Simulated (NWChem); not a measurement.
**Single-point calculation of CuNH$_{2}$ (part 1 of 2)**

The run: single-point calculation of CuNH$_{2}$. Method and program: MP2/def2-SVP, RHF (NWChem 7.3.0).

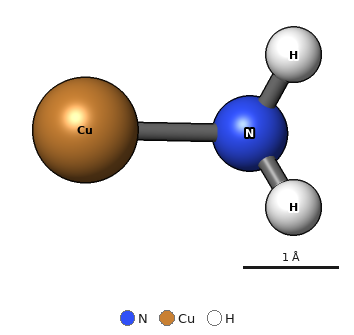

Fig. 1: The input geometry (ball-and-stick view, seen at a tilt). Sticks mark near contacts.

Input:
```
start cuh2n
title "CuH2N energy"
memory stack 880 mb heap 220 mb global 1100 mb
charge 0
geometry units angstrom noautosym nocenter noautoz
N       -3.245190       0.335140      -2.225090
Cu      -2.785880      -1.378620      -2.674810
H       -2.383790       0.879950      -2.209440
H       -3.551980       0.316010      -1.253190
bqC     -0.841630     0.629630    -0.252740
bqSi     0.515870     0.231430     1.015960
bqS      1.319170    -1.438070    -0.037240
bqH     -1.191630    -0.208770    -0.858640
bqH     -0.425230     1.384530    -0.933840
bqH     -1.695330     1.098930     0.243560
bqH      2.318770    -1.697670     0.822960
end
basis spherical bse
N library def2-SVP
Cu library def2-SVP
H library def2-SVP
bqC library C def2-SVP
bqSi library Si def2-SVP
bqS library S def2-SVP
bqH library H def2-SVP
end
scf
thresh 1e-08
maxiter 80
print low
end
mp2
freeze core 6
tight
end
task mp2 energy
```

Machine: 1 thread of Intel Xeon (Sapphire Rapids), 16 GiB of memory available, shared host.

Launch command:
```bash
nwchem cuh2n.nw > cuh2n.out
```

What the program printed:
```
Northwest Computational Chemistry Package (NWChem) 7.3.0
             --------------------------------------------------------

           Job information
           ---------------

    nwchem branch   = 7.3.0
    use scalapack   = T
    input           = cuh2n.nw
    prefix          = cuh2n.
    data base       = ./cuh2n.db
    status          = startup
    nproc           =        1

           Memory information
           ------------------

    heap     =     28835838 doubles =      220.0 Mbytes
    stack    =    115343355 doubles =      880.0 Mbytes
    global   =    144179200 doubles =     1100.0 Mbytes (distinct from heap & stack)
    total    =    288358393 doubles =     2200.0 Mbytes
    verify   = yes
    hardfail = no

           Directory information
           ---------------------

  0 permanent = .
  0 scratch   = .

                                NWChem Input Module
                                -------------------

                                   CuH2N energy
                                   ------------

 Scaling coordinates for geometry "geometry" by  1.889725989
 (inverse scale =  0.529177249)

                             Geometry "geometry" -> ""
                             -------------------------

 Output coordinates in angstroms (scale by  1.889725989 to convert to a.u.)

  No.       Tag          Charge          X              Y              Z
 ---- ---------------- ---------- -------------- -------------- --------------
    1 N                    7.0000    -3.24519000     0.33514000    -2.22509000
    2 Cu                  29.0000    -2.78588000    -1.37862000    -2.67481000
    3 H                    1.0000    -2.38379000     0.87995000    -2.20944000
    4 H                    1.0000    -3.55198000     0.31601000    -1.25319000
    5 bqC                  0.0000    -0.84163000     0.62963000    -0.25274000
    6 bqSi                 0.0000     0.51587000     0.23143000     1.01596000
    7 bqS                  0.0000     1.31917000    -1.43807000    -0.03724000
    8 bqH                  0.0000    -1.19163000    -0.20877000    -0.85864000
    9 bqH                  0.0000    -0.42523000     1.38453000    -0.93384000
   10 bqH                  0.0000    -1.69533000     1.09893000     0.24356000
   11 bqH                  0.0000     2.31877000    -1.69767000     0.82296000

      Atomic Mass
      -----------

      N                 14.003070
      Cu                62.929800
      H                  1.007825

 Effective nuclear repulsion energy (a.u.)      79.3976694518

            Nuclear Dipole moment (a.u.)
            ----------------------------
        X                 Y               Z
 ---------------- ---------------- ----------------
  -206.8165632723   -68.8579111609  -182.5621758732

            XYZ format geometry
            -------------------
    11
 geometry
 N                    -3.24519000     0.33514000    -2.22509000
 Cu                   -2.78588000    -1.37862000    -2.67481000
 H                    -2.38379000     0.87995000    -2.20944000
 H                    -3.55198000     0.31601000    -1.25319000
 bqC                  -0.84163000     0.62963000    -0.25274000
 bqSi                  0.51587000     0.23143000     1.01596000
 bqS                   1.31917000    -1.43807000    -0.03724000
 bqH                  -1.19163000    -0.20877000    -0.85864000
 bqH                  -0.42523000     1.38453000    -0.93384000
 bqH                  -1.69533000     1.09893000     0.24356000
 bqH                   2.31877000    -1.69767000     0.82296000

 ==============================================================================
                                internuclear distances
 ------------------------------------------------------------------------------
       center one      |      center two      | atomic units |  angstroms
 ------------------------------------------------------------------------------
    2 Cu               |   1 N                |     3.45886  |     1.83035
    3 H                |   1 N                |     1.92629  |     1.01935
    4 H                |   1 N                |     1.92629  |     1.01935
    5 bqC              |   3 H                |     4.73171  |     2.50392
    6 bqSi             |   5 bqC              |     3.59096  |     1.90026
    7 bqS              |   5 bqC              |     5.66630  |     2.99848
    7 bqS              |   6 bqSi             |     4.02727  |     2.13114
    8 bqH              |   1 N                |     4.77324  |     2.52589
    8 bqH              |   2 Cu               |     5.07371  |     2.68489
    8 bqH              |   3 H                |     3.97796  |     2.10505
    8 bqH              |   4 H                |     4.62976  |     2.44996
    8 bqH              |   5 bqC              |     2.06364  |     1.09203
    8 bqH              |   6 bqSi             |     4.86341  |     2.57361
    8 bqH              |   7 bqS              |     5.50621  |     2.91376
    9 bqH              |   3 H                |     4.51866  |     2.39117
    9 bqH              |   5 bqC              |     2.07626  |     1.09871
    9 bqH              |   6 bqSi             |     4.63543  |     2.45296
    9 bqH              |   7 bqS              |     6.49524  |     3.43713
    9 bqH              |   8 bqH              |     3.34414  |     1.76964
   10 bqH              |   4 H                |     4.74332  |     2.51005
   10 bqH              |   5 bqC              |     2.06608  |     1.09333
   10 bqH              |   6 bqSi             |     4.71999  |     2.49771
   10 bqH              |   7 bqS              |     7.46440  |     3.94999
   10 bqH              |   8 bqH              |     3.36914  |     1.78287
   10 bqH              |   9 bqH              |     3.31699  |     1.75528
   11 bqH              |   5 bqC              |     7.69041  |     4.06959
   11 bqH              |   6 bqSi             |     5.00300  |     2.64748
   11 bqH              |   7 bqS              |     2.53993  |     1.34407
   11 bqH              |   8 bqH              |     7.87531  |     4.16743
 ------------------------------------------------------------------------------
                         number of included internuclear distances:         29
 ==============================================================================

 ==============================================================================
                                 internuclear angles
 ------------------------------------------------------------------------------
        center 1       |       center 2       |       center 3       |  degrees
 ------------------------------------------------------------------------------
    2 Cu               |   1 N                |   3 H                |   106.99
    2 Cu               |   1 N                |   4 H                |   106.99
    2 Cu               |   1 N                |   8 bqH              |    74.17
    3 H                |   1 N                |   4 H                |   104.46
    1 N                |   3 H                |   8 bqH              |   102.24
    1 N                |   4 H                |   8 bqH              |    82.39
    2 Cu               |   1 N                |   8 bqH              |    74.17
    1 N                |   3 H                |   5 bqC              |   118.62
    1 N                |   3 H                |   8 bqH              |   102.24
    1 N                |   3 H                |   9 bqH              |   144.40
    3 H                |   8 bqH              |   5 bqC              |    98.08
    3 H                |   9 bqH              |   5 bqC              |    82.84
    3 H                |   8 bqH              |   9 bqH              |    75.66
    1 N                |   4 H                |   8 bqH              |    82.39
    1 N                |   4 H                |  10 bqH              |   109.88
    4 H                |   8 bqH              |  10 bqH              |    70.75
    3 H                |   5 bqC              |   6 bqSi             |   169.32
    3 H                |   5 bqC              |   7 bqS              |   124.68
    5 bqC              |   8 bqH              |   3 H                |    98.08
    5 bqC              |   9 bqH              |   3 H                |    82.84
    3 H                |   5 bqC              |  10 bqH              |    80.26
    3 H                |   5 bqC              |  11 bqH              |   137.90
    5 bqC              |   6 bqSi             |   7 bqS              |    95.94
    6 bqSi             |   5 bqC              |   8 bqH              |   116.01
    6 bqSi             |   5 bqC              |   9 bqH              |   106.69
    6 bqSi             |   5 bqC              |  10 bqH              |   110.16
    5 bqC              |   6 bqSi             |  11 bqH              |   126.19
    5 bqC              |   8 bqH              |   7 bqS              |    83.76
    7 bqS              |   5 bqC              |   9 bqH              |   104.20
    7 bqS              |   5 bqC              |  10 bqH              |   145.70
    5 bqC              |   7 bqS              |  11 bqH              |   135.65
    8 bqH              |   5 bqC              |   9 bqH              |   107.76
    8 bqH              |   5 bqC              |  10 bqH              |   109.34
    8 bqH              |   5 bqC              |  11 bqH              |    87.51
    9 bqH              |   5 bqC              |  10 bqH              |   106.40
    9 bqH              |   5 bqC              |  11 bqH              |   105.22
   10 bqH              |   5 bqC              |  11 bqH              |   137.04
    5 bqC              |   6 bqSi             |   7 bqS              |    95.94
    6 bqSi             |   5 bqC              |   8 bqH              |   116.01
    6 bqSi             |   5 bqC              |   9 bqH              |   106.69
    6 bqSi             |   5 bqC              |  10 bqH              |   110.16
    5 bqC              |   6 bqSi             |  11 bqH              |   126.19
    7 bqS              |   6 bqSi             |   8 bqH              |    75.88
    7 bqS              |   6 bqSi             |   9 bqH              |    96.89
    7 bqS              |   6 bqSi             |  10 bqH              |   116.93
    6 bqSi             |   7 bqS              |  11 bqH              |    96.62
    6 bqSi             |   9 bqH              |   8 bqH              |    73.09
    6 bqSi             |  10 bqH              |   8 bqH              |    71.72
    8 bqH              |   6 bqSi             |  11 bqH              |   105.91
    6 bqSi             |   9 bqH              |  10 bqH              |    70.61
    9 bqH              |   6 bqSi             |  11 bqH              |   123.08
   10 bqH              |   6 bqSi             |  11 bqH              |   146.45
    7 bqS              |   6 bqSi             |   5 bqC              |    95.94
    7 bqS              |   8 bqH              |   5 bqC              |    83.76
    7 bqS              |   5 bqC              |   9 bqH              |   104.20
    7 bqS              |   5 bqC              |  10 bqH              |   145.70
```

Cost: the NWChem run behind this (4 atoms in its input) took 51 s on one thread of Intel Xeon Platinum 8488C (Sapphire Rapids). The machine was shared with other jobs, which can slow a run.
